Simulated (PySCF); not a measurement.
C$_{3}$H$_{3}$N$_{3}$S (SMILES [H]/N=C\c1ncsn1)

Input

```
{"job": {"kind": "nmr", "xc": "PBE0", "basis": "pcSseg-1"}, "charge": 0, "multiplicity": 1}
N      2.217505     0.913796    -0.093332
C      1.598386    -0.165730    -0.266161
C      0.150426    -0.348250    -0.192748
N     -0.675891     0.693224     0.082572
C     -1.894638     0.286396     0.092198
S     -2.016790    -1.412414    -0.245362
N     -0.407038    -1.520888    -0.389179
H      1.613565     1.709768     0.115317
H      2.166557    -1.061523    -0.492807
H     -2.743199     0.910274     0.283374
```

Run with:

```sh
OMP_NUM_THREADS=1 python probes_run.py task.json out
```

Geometry: GFN2-xTB.

All numbers below come from PBE0/pcSseg-1, SCF density, gas phase, non-relativistic (PySCF).

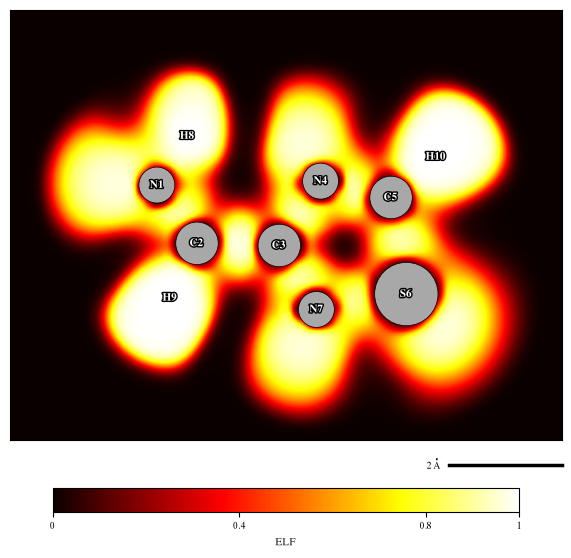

Figure 1. ELF on the molecular plane. Grey discs cover the atomic cores.

### Describe what can be read from this map.

The plane passes through N, C, S and H nuclei. C–N (1.26 Å): the ELF peaks at about 0.90 between the atoms (a short, multiple covalent bond). C–C (1.46 Å): the ELF peaks at about 0.95 between the atoms: a covalent bond. S–N (1.62 Å): the ELF peaks at about 0.90 between the atoms, as expected for a covalent bond. C–S (1.74 Å): the ELF peaks at about 0.90 between the atoms, as expected for localised, covalent bonding. N–H (1.02 Å): the ELF climbs to about 1 towards the hydrogen, as it does in any bond to H; an ordinary covalent bond to hydrogen. The ELF also peaks beside N7, S6, N1 and N4, away from the bonds: lone-pair regions.

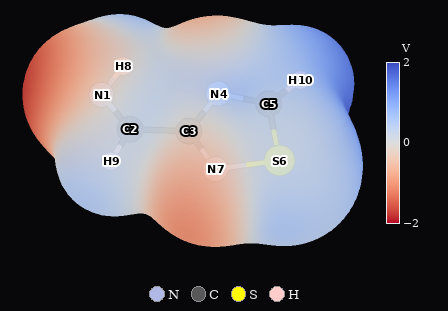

Figure 2. The electrostatic potential painted on the density surface at 0.001 e/bohr³, seen at a tilt; the colour scale runs from red (negative) to blue (positive).

### Where is the surface potential most negative and most positive?

The most negative region (about −1.7 V) lies over N1, the most positive (about +1.7 V) over C5 and S6. N1 is a likely acceptor of a hydrogen bond.

### What dipole moment does the calculation give?

Its dipole moment is 3.82 D.

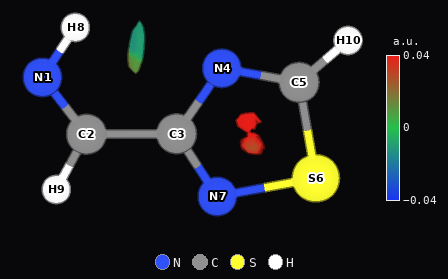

Figure 3. Non-covalent interaction (NCI) plot: the surface where the reduced density gradient is 0.6, for densities under 0.05 a.u., coloured by sign(λ₂)ρ; seen at a tilt.

### Which non-covalent interactions does the plot reveal?

- H8···N4 (2.5 Å): a hydrogen bond (blue, attractive)
- Inside the ring or cage of C3, N4, C5, S6 and N7: steric crowding (red) (×2)

The PBE0/pcSseg-1 NMR shielding run behind this (10 atoms in its input) took 12 s on one thread of Intel Xeon 6975P-C, with a peak memory of 0.68 GiB. The host was shared, so the time is rough.
